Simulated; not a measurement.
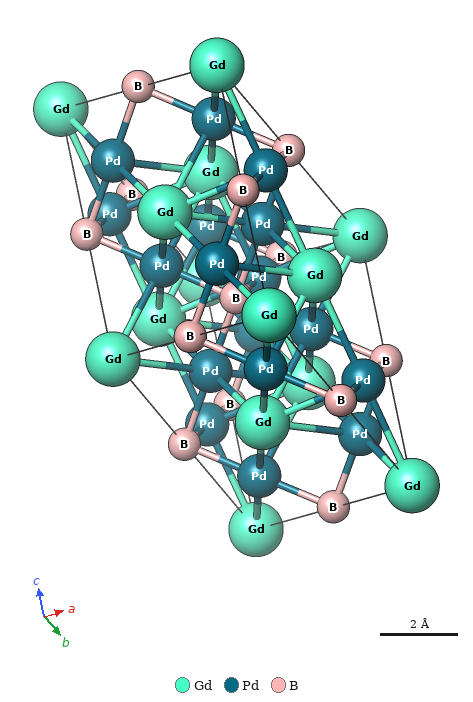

The structure as given in the input (ball-and-stick view of the cell of the calculation, seen at an oblique angle). An atom can appear more than once, as a periodic image.

**Geometry relaxation of Gd4Pd11B4 (part 1 of 3)**

- system: Gd4Pd11B4 (defect cell, 19 atoms in the cell)
- method: DFT PBE, scalar-relativistic, plane waves, PAW

The run did not end well. It belongs to a series of runs on one base structure; here: V_Pd, charge +0, atoms relaxed at the host's cell.

Input file
```yaml
crystal:
  lattice:
    - [-4.3373103908, 4.3373103908, 4.3373103908]
    - [4.3373103908, -4.3373103908, 4.3373103908]
    - [4.3373103908, 4.3373103908, -4.3373103908]
  atoms:
    - { symbol: Gd, position: [0.0, 0.0, 0.0], spin: 7.62 }
    - { symbol: Gd, position: [0.5, 0.5, 0.0], spin: 7.62 }
    - { symbol: Gd, position: [0.5, 0.0, 0.5], spin: 7.62 }
    - { symbol: Gd, position: [0.0, 0.5, 0.5], spin: 7.62 }
    - { symbol: Pd, position: [0.0, 0.75, 0.25] }
    - { symbol: Pd, position: [0.0, 0.25, 0.75] }
    - { symbol: Pd, position: [0.5, 0.75, 0.75] }
    - { symbol: Pd, position: [0.25, 0.5, 0.25] }
    - { symbol: Pd, position: [0.75, 0.0, 0.25] }
    - { symbol: Pd, position: [0.75, 0.5, 0.75] }
    - { symbol: Pd, position: [0.25, 0.0, 0.75] }
    - { symbol: Pd, position: [0.75, 0.75, 0.5] }
    - { symbol: Pd, position: [0.25, 0.25, 0.5] }
    - { symbol: Pd, position: [0.25, 0.75, 0.0] }
    - { symbol: Pd, position: [0.75, 0.25, 0.0] }
    - { symbol: B, position: [0.4987673497, 0.4956104855, 0.496015088] }
    - { symbol: B, position: [0.0, 0.0, 0.5] }
    - { symbol: B, position: [0.0, 0.5, 0.0] }
    - { symbol: B, position: [0.5009477169, -0.0064161305, -0.001603557] }
basis:
  ecutwfc: 420
  xc_grid: 2
kpoints:
  mp_grid: { grid: [4, 4, 4], shift: [0.5, 0.5, 0.5] }
hamiltonian:
  xc: pbe
scf:
  occupations: { method: gaussian, width: 0.05 }
  lower_state_search: "off"
output:
  forces: true
  stress: false
  eigenvalues: true
  populations: true
  hubbard: { sites: [{ species: Gd, l: f }] }
  write_density: true
  write_potential: true
  elf: true
  volumetric_format: npy
magnetization:
  spin_polarized: true
relax:
  adjacent_minimum: "off"
  f_tol: 0.03
  max_steps: 40
```

Run on 8 threads of Arm Neoverse V1, 24 GiB of memory available, shared host.

Launch command:
```bash
dft run input.yaml --threads 8 --pin off --max-ram 14336MiB --backend cpu --events-out ev --progress --plain --runs-dir out
```

Log
```
Gd: projections on atomic orbitals take those of the free atom [Kr 4d10] 4f7 5s2 5p6 5d1 6s2, of charge +0.00 (hamiltonian.pseudopotentials.projection_atoms); the dataset's partial waves leave at most 2.5e-4 of an orbital's norm unspanned inside its sphere
Engine: dft, aarch64-unknown-linux-gnu
Pseudopotentials: kind: paw
Pseudopotential: Gd, paw, valence charge 18, recommended cutoff 420 eV (normal), Gd.paw
Pseudopotential: Pd, paw, valence charge 18, recommended cutoff 420 eV (normal), Pd.paw
Pseudopotential: B, paw, valence charge 3, recommended cutoff 420 eV (normal), B.paw
Functional definition: PBE
  parameter kappa = 0.804
  parameter beta = 0.06672455060314922
  exchange = pbe_x(kappa = kappa, mu = beta*pi^2/3)
  correlation = pbe_c(beta = beta)
Crystal: 19 atoms, lattice volume = 326.378 Å³
Basis set: ecut = 420 eV, 6459 PW (Γ), exchange–correlation on 108×108×108 points (8 copies of the dense FFT grid, shifted against one another)
Bands: 188, of which v1, the nominal top of the filled ones, is band 141 counted from 1 (140 counted from 0)
Symmetry: 1 space group operations
Space group: P1 (ITA 1), of the structure as read, at distance tolerance 6.9e-5 Å
Magnetic group: BNS 1.1 (UNI 1), of the structure as read, at distance tolerance 6.9e-5 Å
k-points: 32 of 64 (time reversal used)
Non-local potential: Gd, projectors of the file, l = 0: 3, l = 1: 2, l = 2: 2, l = 3: 3
Non-local potential: Pd, projectors of the file, l = 0: 2, l = 1: 2, l = 2: 2, l = 3: 1
Non-local potential: B, projectors of the file, l = 0: 2, l = 1: 2, l = 2: 1
PAW form: soft (Blöchl's): semilocal exchange-correlation on the pseudo side does not see the compensation charge
PAW one-centre angular grid: Gd, 590 points (default); XC on 64 Gauss nodes
PAW one-centre angular grid: Pd, 590 points (default); XC on 64 Gauss nodes
PAW one-centre angular grid: B, 110 points (default); XC on 64 Gauss nodes
Initial density: superposition of atomic densities (chi_scale 0.1, normalization cell, long waves kept (reshape's long-wave potential 0.00 eV rms))
Starting moments: Σ|m| = 30.48 μB on 4 of 19 sites
Initial wavefunctions: pseudopotential atomic-orbital guess
Functional: x = pbe(κ = 0.804, μ = 0.2195149727645171), c = pbe(β = 0.06672455060314922)
SCF iter   1: F=—  HF=-114831.458346 eV  |F-HF|=—  |Δ(HF+E_count)|=         —  Δρ=5.87e-1 (↑2.84e-1 ↓5.87e-1)  dr2=3.49e3  dr2_m=1.20e2  M=5.105 μB ∫|m|=6.503 μB  β_m=0.02  ethr=3.10e-3  ⟨swp⟩=5.9  Hψ=38005  notcnv=0  defer=117
Mixer restart at iter 1: flushing history
preconditioner: auto → Kerker (q_TF=auto, 2.663 Å⁻¹)  [metal: Δε(μ)=0.001 eV  Ē_g=8.870 eV  σ=0.050 eV  W_gap=0.01  n_scr=86 (ndim 8)  ℏωp=28.0 eV  f_vac=0.011  D(μ)=23.45/eV (n_scr^D=248)]
spin=Collinear: Kerker preconditioning applied to the charge; magnetization (m = ρ↑ − ρ↓) channel mixes plain (no charge-response kernel on spin).
SCF iter   2: F=—  HF=-114761.484019 eV  |F-HF|=—  |Δ(HF+E_count)|=    7.00e1  Δρ=5.48e-1 (↑2.60e-1 ↓5.48e-1)  dr2=2.98e3  dr2_m=1.07e2  M=5.380 μB ∫|m|=6.096 μB  β_m=0.03  ethr=3.10e-3  ⟨swp⟩=2.0  Hψ=19860  notcnv=0  defer=1833
Mixer restart at iter 2: flushing history
SCF iter   3: F=—  HF=-114709.148592 eV  |F-HF|=—  |Δ(HF+E_count)|=    5.23e1  Δρ=2.49e-1 (↑2.12e-1 ↓2.49e-1)  dr2=1.08e3  dr2_m=1.15e1  M=15.935 μB ∫|m|=17.678 μB  β_m=0.05  ethr=3.10e-3  ⟨swp⟩=3.0  Hψ=19933  notcnv=0  defer=1865
Mixer restart at iter 3: flushing history
SCF iter   4: F=—  HF=-114688.704223 eV  |F-HF|=—  |Δ(HF+E_count)|=    2.04e1  Δρ=2.12e-1 (↑1.50e-1 ↓2.12e-1)  dr2=1.76e2  dr2_m=6.97e1  M=30.621 μB ∫|m|=31.877 μB  β_m=0.14  ethr=3.10e-3  ⟨swp⟩=3.1  Hψ=19937  notcnv=0  defer=1788
Mixer restart at iter 4: flushing history
SCF iter   5: F=—  HF=-114681.464306 eV  |F-HF|=—  |Δ(HF+E_count)|=    7.24e0  Δρ=1.86e-1 (↑1.31e-1 ↓1.86e-1)  dr2=1.42e2  dr2_m=5.26e1  M=30.110 μB ∫|m|=31.270 μB  β_m=0.23  ethr=3.10e-3  ⟨swp⟩=2.5  Hψ=15564  notcnv=0  defer=1529
Mixer restart at iter 5: flushing history
SCF iter   6: F=—  HF=-114671.912857 eV  |F-HF|=—  |Δ(HF+E_count)|=    9.55e0  Δρ=1.47e-1 (↑1.05e-1 ↓1.47e-1)  dr2=1.00e2  dr2_m=3.16e1  M=29.180 μB ∫|m|=30.293 μB  β_m=0.42  ethr=3.10e-3  ⟨swp⟩=2.3  Hψ=16319  notcnv=0  defer=1529
Mixer restart at iter 6: flushing history
SCF iter   7: F=—  HF=-114660.346143 eV  |F-HF|=—  |Δ(HF+E_count)|=    1.16e1  Δρ=8.70e-2 (↑6.80e-2 ↓8.70e-2)  dr2=5.52e1  dr2_m=9.63e0  M=28.021 μB ∫|m|=28.768 μB  β_m=1.00  ethr=3.10e-3  ⟨swp⟩=2.4  Hψ=21940  notcnv=0  defer=1605
SCF iter   8: F=—  HF=-114652.014717 eV  |F-HF|=—  |Δ(HF+E_count)|=    8.33e0  Δρ=4.56e-2 (↑1.65e-2 ↓4.56e-2)  dr2=7.50e0  dr2_m=1.04e0  M=28.560 μB ∫|m|=28.931 μB  β_m=0.95  ethr=3.10e-3  ⟨swp⟩=4.8  Hψ=29829  notcnv=0  defer=1549
Mixer restart at iter 8: flushing history
SCF iter   9: F=—  HF=-114655.522802 eV  |F-HF|=—  |Δ(HF+E_count)|=    3.51e0  Δρ=1.28e-2 (↑1.28e-2 ↓1.02e-2)  dr2=8.23e-1  dr2_m=6.16e-2  M=27.801 μB ∫|m|=28.016 μB  β_m=0.30  ethr=2.66e-3  ⟨swp⟩=2.7  Hψ=21714  notcnv=0  defer=1623
SCF iter  10: F=—  HF=-114660.111773 eV  |F-HF|=—  |Δ(HF+E_count)|=    4.59e0  Δρ=1.45e-2 (↑1.04e-2 ↓1.45e-2)  dr2=1.36e0  dr2_m=2.21e-2  M=28.426 μB ∫|m|=28.601 μB  β_m=1.00  ethr=2.92e-4  ⟨swp⟩=2.5  Hψ=20361  notcnv=0  defer=1637
SCF iter  11: F=—  HF=-114662.207462 eV  |F-HF|=—  |Δ(HF+E_count)|=    2.10e0  Δρ=9.16e-3 (↑3.17e-3 ↓9.16e-3)  dr2=2.55e-1  dr2_m=8.92e-2  M=27.808 μB ∫|m|=27.943 μB  β_m=0.30  ethr=2.92e-4  ⟨swp⟩=2.6  Hψ=19327  notcnv=0  defer=1649
SCF iter  12: F=—  HF=-114663.380293 eV  |F-HF|=—  |Δ(HF+E_count)|=    1.17e0  Δρ=9.32e-3 (↑3.20e-3 ↓9.32e-3)  dr2=5.13e-1  dr2_m=5.87e-2  M=28.468 μB ∫|m|=28.603 μB  β_m=1.00  ethr=9.04e-5  ⟨swp⟩=2.8  Hψ=20701  notcnv=0  defer=1649
SCF iter  13: F=—  HF=-114663.728564 eV  |F-HF|=—  |Δ(HF+E_count)|=   3.48e-1  Δρ=3.64e-3 (↑3.64e-3 ↓2.10e-3)  dr2=1.57e-1  dr2_m=1.96e-3  M=28.398 μB ∫|m|=28.518 μB  β_m=0.30  ethr=9.04e-5  ⟨swp⟩=2.0  Hψ=16840  notcnv=0  defer=1649
SCF iter  14: F=—  HF=-114664.019535 eV  |F-HF|=—  |Δ(HF+E_count)|=   2.91e-1  Δρ=2.17e-3 (↑2.17e-3 ↓1.75e-3)  dr2=5.14e-3  dr2_m=1.11e-2  M=28.260 μB ∫|m|=28.372 μB  β_m=0.30  ethr=5.57e-5  ⟨swp⟩=1.9  Hψ=16489  notcnv=0  defer=1635
SCF iter  15: F=—  HF=-114664.177332 eV  |F-HF|=—  |Δ(HF+E_count)|=   1.58e-1  Δρ=1.60e-3 (↑1.60e-3 ↓1.19e-3)  dr2=3.46e-3  dr2_m=5.59e-3  M=28.253 μB ∫|m|=28.360 μB  β_m=0.30  ethr=1.82e-6  ⟨swp⟩=2.0  Hψ=16310  notcnv=0  defer=1635
Mixer restart at iter 15: flushing history
spin-set hold released at iteration 15 (site moments' squared step at or under half its running peak, from the soft ceiling on): the magnetisation degrees of freedom join the quasi-Newton model from the next iteration; the mixer history was flushed
SCF iter  16: F=—  HF=-114664.253523 eV  |F-HF|=—  |Δ(HF+E_count)|=   7.62e-2  Δρ=1.69e-3 (↑1.00e-3 ↓1.69e-3)  dr2=1.64e-3  dr2_m=5.19e-3  M=28.211 μB ∫|m|=28.315 μB  β_m=0.63  ethr=1.23e-6  ⟨swp⟩=2.0  Hψ=17124  notcnv=0  defer=1635
SCF iter  17: F=—  HF=-114664.360843 eV  |F-HF|=—  |Δ(HF+E_count)|=   1.07e-1  Δρ=4.75e-3 (↑1.50e-3 ↓4.75e-3)  dr2=1.43e-1  dr2_m=9.99e-3  M=28.394 μB ∫|m|=28.497 μB  β_m=0.45  ethr=5.83e-7  ⟨swp⟩=3.0  Hψ=22242  notcnv=0  defer=1635
SCF iter  18: F=—  HF=-114664.333026 eV  |F-HF|=—  |Δ(HF+E_count)|=   2.78e-2  Δρ=9.96e-4 (↑1.89e-4 ↓9.96e-4)  dr2=5.54e-3  dr2_m=6.10e-4  M=28.267 μB ∫|m|=28.364 μB  β_m=0.73  ethr=5.83e-7  ⟨swp⟩=2.7  Hψ=21292  notcnv=0  defer=1635
SCF iter  19: F=—  HF=-114664.332531 eV  |F-HF|=—  |Δ(HF+E_count)|=   4.95e-4  Δρ=3.55e-4 (↑1.42e-4 ↓3.55e-4)  dr2=1.16e-3  dr2_m=4.17e-5  M=28.254 μB ∫|m|=28.349 μB  β_m=0.77  ethr=5.83e-7  ⟨swp⟩=2.0  Hψ=16386  notcnv=0  defer=1635
SCF iter  20: F=—  HF=-114664.332415 eV  |F-HF|=—  |Δ(HF+E_count)|=   1.16e-4  Δρ=2.04e-4 (↑6.64e-5 ↓2.04e-4)  dr2=1.75e-4  dr2_m=3.64e-5  M=28.236 μB ∫|m|=28.331 μB  β_m=0.86  ethr=4.13e-7  ⟨swp⟩=1.8  Hψ=13754  notcnv=0  defer=1635
SCF iter  21: F=—  HF=-114664.332444 eV  |F-HF|=—  |Δ(HF+E_count)|=   2.88e-5  Δρ=2.26e-4 (↑4.48e-5 ↓2.26e-4)  dr2=2.61e-4  dr2_m=3.19e-5  M=28.234 μB ∫|m|=28.329 μB  β_m=0.70  ethr=6.19e-8  ⟨swp⟩=2.0  Hψ=17083  notcnv=0  defer=1635
SCF iter  22: F=—  HF=-114664.332417 eV  |F-HF|=—  |Δ(HF+E_count)|=   2.67e-5  Δρ=3.53e-5 (↑3.52e-5 ↓3.53e-5)  dr2=2.91e-5  dr2_m=6.17e-8  M=28.236 μB ∫|m|=28.330 μB  β_m=0.65  ethr=6.19e-8  ⟨swp⟩=2.0  Hψ=15102  notcnv=0  defer=1635
SCF iter  23: F=-114664.332411 eV  HF=-114664.332415 eV  |F-HF|=3.67e-6  |Δ(HF+E_count)|=   2.20e-6  Δρ=3.57e-5 (↑1.71e-5 ↓3.57e-5)  dr2=1.08e-5  dr2_m=1.34e-6  M=28.236 μB ∫|m|=28.331 μB  ethr=7.98e-9  ⟨swp⟩=17.0  Hψ=106199  notcnv=0
SCF 1 converged in 23 iterations: F = -114664.332411 eV  dr2 = 1.08e-5
  greatest PAW one-centre occupation: 0.999 electrons in one spin orbital (limit 2), on the Pd atom at site 6 (counted from 0), in its partial waves of l = 0
relax step   1: F+E_penalty+E_count = -114664.33241127 eV  Δ(F+E_penalty+E_count) = +0.000e0 eV  max|allowed force component| = 8.299e-1 eV/Å  Δτ_max = 0.0000 Å  (23 SCF iters, dr2 threshold 2.25e-5 eV, accepted)
Initial density: handed on by an earlier stage of this run
Starting moments: Σ|m| = 30.48 μB on 4 of 19 sites; this step starts from the density that it was given
Initial wavefunctions: those handed on with the density
iter 1 solved again at ethr=9.40e-4 eV; its pass at ethr=3.10e-3 eV (dr2=2.65e0 eV) is discarded
SCF iter   1: F=—  HF=-114656.134692 eV  |F-HF|=—  |Δ(HF+E_count)|=         —  Δρ=8.98e-2 (↑7.89e-2 ↓8.98e-2)  dr2=2.68e0  dr2_m=2.11e1  M=28.353 μB ∫|m|=28.479 μB  β_m=0.30  ethr=9.40e-4  ⟨swp⟩=1.2  Hψ=43892  notcnv=0  defer=1596
preconditioner: auto → Kerker (q_TF=auto, 2.663 Å⁻¹)  [metal: Δε(μ)=0.002 eV  Ē_g=8.534 eV  σ=0.050 eV  W_gap=0.02  n_scr=86 (ndim 8)  ℏωp=28.0 eV  f_vac=0.009  D(μ)=9.67/eV (n_scr^D=78)]
spin=Collinear: Kerker preconditioning applied to the charge; magnetization (m = ρ↑ − ρ↓) channel mixes plain (no charge-response kernel on spin).
SCF iter   2: F=—  HF=-114660.326692 eV  |F-HF|=—  |Δ(HF+E_count)|=    4.19e0  Δρ=6.51e-2 (↑5.72e-2 ↓6.51e-2)  dr2=1.48e0  dr2_m=1.11e1  M=28.276 μB ∫|m|=28.383 μB  β_m=0.65  ethr=9.40e-4  ⟨swp⟩=2.0  Hψ=17942  notcnv=0  defer=1596
SCF iter   3: F=—  HF=-114664.814058 eV  |F-HF|=—  |Δ(HF+E_count)|=    4.49e0  Δρ=9.24e-3 (↑4.36e-3 ↓9.24e-3)  dr2=6.96e-1  dr2_m=3.18e-2  M=28.504 μB ∫|m|=28.616 μB  β_m=0.52  ethr=5.26e-4  ⟨swp⟩=3.2  Hψ=21383  notcnv=0  defer=1633
SCF iter   4: F=—  HF=-114664.629880 eV  |F-HF|=—  |Δ(HF+E_count)|=   1.84e-1  Δρ=1.43e-3 (↑1.12e-3 ↓1.43e-3)  dr2=4.81e-2  dr2_m=1.47e-3  M=28.263 μB ∫|m|=28.356 μB  β_m=0.63  ethr=2.47e-4  ⟨swp⟩=2.8  Hψ=20941  notcnv=0  defer=1649
SCF iter   5: F=—  HF=-114664.623010 eV  |F-HF|=—  |Δ(HF+E_count)|=   6.87e-3  Δρ=1.20e-3 (↑7.13e-4 ↓1.20e-3)  dr2=1.92e-2  dr2_m=6.28e-4  M=28.312 μB ∫|m|=28.405 μB  β_m=0.71  ethr=1.71e-5  ⟨swp⟩=2.1  Hψ=15177  notcnv=0  defer=1649
SCF iter   6: F=—  HF=-114664.620422 eV  |F-HF|=—  |Δ(HF+E_count)|=   2.59e-3  Δρ=8.23e-4 (↑5.36e-4 ↓8.23e-4)  dr2=1.27e-2  dr2_m=2.85e-4  M=28.270 μB ∫|m|=28.362 μB  β_m=0.62  ethr=6.81e-6  ⟨swp⟩=2.3  Hψ=18926  notcnv=0  defer=1649
SCF iter   7: F=—  HF=-114664.619002 eV  |F-HF|=—  |Δ(HF+E_count)|=   1.42e-3  Δρ=2.44e-4 (↑2.05e-4 ↓2.44e-4)  dr2=1.86e-3  dr2_m=3.57e-5  M=28.289 μB ∫|m|=28.380 μB  β_m=0.76  ethr=4.51e-6  ⟨swp⟩=2.0  Hψ=13127  notcnv=0  defer=1649
SCF iter   8: F=—  HF=-114664.619081 eV  |F-HF|=—  |Δ(HF+E_count)|=   7.90e-5  Δρ=6.56e-4 (↑1.48e-4 ↓6.56e-4)  dr2=2.78e-3  dr2_m=2.30e-4  M=28.283 μB ∫|m|=28.374 μB  β_m=0.76  ethr=6.58e-7  ⟨swp⟩=2.0  Hψ=17634  notcnv=0  defer=1649
SCF iter   9: F=—  HF=-114664.618741 eV  |F-HF|=—  |Δ(HF+E_count)|=   3.40e-4  Δρ=2.86e-4 (↑1.14e-4 ↓2.86e-4)  dr2=6.37e-4  dr2_m=3.61e-5  M=28.283 μB ∫|m|=28.374 μB  β_m=0.61  ethr=6.58e-7  ⟨swp⟩=2.0  Hψ=17244  notcnv=0  defer=1649
SCF iter  10: F=-114664.618632 eV  HF=-114664.618645 eV  |F-HF|=1.25e-5  |Δ(HF+E_count)|=   9.56e-5  Δρ=4.59e-5 (↑3.72e-5 ↓4.59e-5)  dr2=4.16e-5  dr2_m=8.52e-7  M=28.287 μB ∫|m|=28.378 μB  ethr=1.53e-8  ⟨swp⟩=16.4  Hψ=107185  notcnv=0
SCF 2 converged in 10 iterations: F = -114664.618632 eV  dr2 = 4.16e-5
relax step   2: F+E_penalty+E_count = -114664.61863250 eV  Δ(F+E_penalty+E_count) = -2.862e-1 eV  max|allowed force component| = 5.761e-1 eV/Å  Δτ_max = 0.1950 Å  (10 SCF iters, dr2 threshold 4.30e-5 eV, accepted)
[... from here on the SCF iterations and repeated set-up lines of each step are left out, up to the last step ...]
SCF 3 converged in 10 iterations: F = -114664.747827 eV  dr2 = 9.78e-6
relax step   3: F+E_penalty+E_count = -114664.74782677 eV  Δ(F+E_penalty+E_count) = -1.292e-1 eV  max|allowed force component| = 2.902e-1 eV/Å  Δτ_max = 0.0869 Å  (10 SCF iters, dr2 threshold 2.07e-5 eV, accepted)
SCF 4 converged in 9 iterations: F = -114664.774825 eV  dr2 = 6.50e-6
relax step   4: F+E_penalty+E_count = -114664.77482496 eV  Δ(F+E_penalty+E_count) = -2.700e-2 eV  max|allowed force component| = 3.473e-2 eV/Å  Δτ_max = 0.0669 Å  (9 SCF iters, dr2 threshold 2.14e-5 eV, accepted)
SCF 5 converged in 10 iterations: F = -114664.775395 eV  dr2 = 6.47e-8
relax step   5: F+E_penalty+E_count = -114664.77539454 eV  Δ(F+E_penalty+E_count) = -5.696e-4 eV  max|allowed force component| = 5.271e-2 eV/Å  Δτ_max = 0.0139 Å  (10 SCF iters, accepted)
SCF 6 converged in 9 iterations: F = -114664.775626 eV  dr2 = 3.40e-8
relax step   6: F+E_penalty+E_count = -114664.77562554 eV  Δ(F+E_penalty+E_count) = -2.310e-4 eV  max|allowed force component| = 8.456e-3 eV/Å  Δτ_max = 0.0070 Å  (9 SCF iters, accepted)
SCF 7 converged in 7 iterations: F = -114664.775691 eV  dr2 = 4.65e-8
relax step   7: F+E_penalty+E_count = -114664.77569093 eV  Δ(F+E_penalty+E_count) = -6.539e-5 eV  max|allowed force component| = 4.933e-3 eV/Å  Δτ_max = 0.0026 Å  (7 SCF iters, accepted)
SCF 8 converged in 9 iterations: F = -114664.775876 eV  dr2 = 7.78e-8
relax step   8: F+E_penalty+E_count = -114664.77587557 eV  Δ(F+E_penalty+E_count) = -1.846e-4 eV  max|allowed force component| = 1.713e-2 eV/Å  Δτ_max = 0.0083 Å  (9 SCF iters, accepted)
SCF 9 converged in 17 iterations: F = -114664.751893 eV  dr2 = 4.29e-8
relax step   9: F+E_penalty+E_count = -114664.75189347 eV  Δ(F+E_penalty+E_count) = +2.398e-2 eV  max|allowed force component| = 3.314e-1 eV/Å  Δτ_max = 0.1947 Å  (17 SCF iters, rejected (line search))
SCF 10 converged in 17 iterations: F = -114664.776389 eV  dr2 = 1.66e-8
relax step  10: F+E_penalty+E_count = -114664.77638879 eV  Δ(F+E_penalty+E_count) = -5.132e-4 eV  max|allowed force component| = 3.837e-2 eV/Å  Δτ_max = 0.0137 Å  (17 SCF iters, accepted)
SCF 11 converged in 14 iterations: F = -114664.793379 eV  dr2 = 2.91e-7
relax step  11: F+E_penalty+E_count = -114664.79337935 eV  Δ(F+E_penalty+E_count) = -1.699e-2 eV  max|allowed force component| = 1.613e-1 eV/Å  Δτ_max = 0.1000 Å  (14 SCF iters, dr2 threshold 1.47e-6 eV, accepted)
SCF 12 converged in 10 iterations: F = -114664.802433 eV  dr2 = 1.05e-6
relax step  12: F+E_penalty+E_count = -114664.80243329 eV  Δ(F+E_penalty+E_count) = -9.054e-3 eV  max|allowed force component| = 2.254e-1 eV/Å  Δτ_max = 0.0503 Å  (10 SCF iters, dr2 threshold 2.60e-5 eV, accepted)
SCF 13 converged in 8 iterations: F = -114664.826359 eV  dr2 = 3.36e-5
relax step  13: F+E_penalty+E_count = -114664.82635876 eV  Δ(F+E_penalty+E_count) = -2.393e-2 eV  max|allowed force component| = 1.899e-1 eV/Å  Δτ_max = 0.0412 Å  (8 SCF iters, dr2 threshold 5.08e-5 eV, accepted)
SCF 14 converged in 11 iterations: F = -114664.885956 eV  dr2 = 1.24e-5
relax step  14: F+E_penalty+E_count = -114664.88595611 eV  Δ(F+E_penalty+E_count) = -5.960e-2 eV  max|allowed force component| = 1.369e-1 eV/Å  Δτ_max = 0.1506 Å  (11 SCF iters, dr2 threshold 2.56e-5 eV, accepted)
SCF 15 converged in 11 iterations: F = -114664.878618 eV  dr2 = 7.22e-6
```

Run time: the PBE relaxation behind this (19 atoms in its input) was stopped at its time limit after 43 min of wall time on 8 threads of Arm Neoverse V1. The machine was shared, and the program was a development build.
